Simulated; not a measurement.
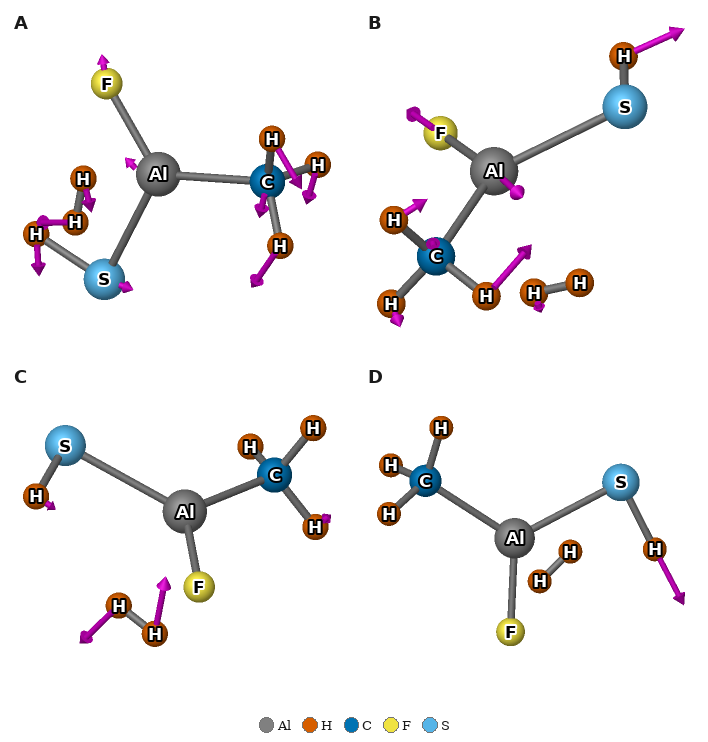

4 normal modes of one molecule or complex, as arrows. Harmonic vibrations computed with RKS PBE0-D4/def2-TZVP at a stationary point of the same level.

### Match the panels to the wavenumbers 141 cm⁻¹, 597 cm⁻¹, 857 cm⁻¹, 2709 cm⁻¹.

A: 141 cm⁻¹
B: 857 cm⁻¹
C: 597 cm⁻¹
D: 2709 cm⁻¹, S–H stretching

Cost: the PBE0-D4/def2-TZVP vibrational analysis behind this (10 atoms in its input) took 1.8 min on 4 threads (processor not recorded). The program was a development build.
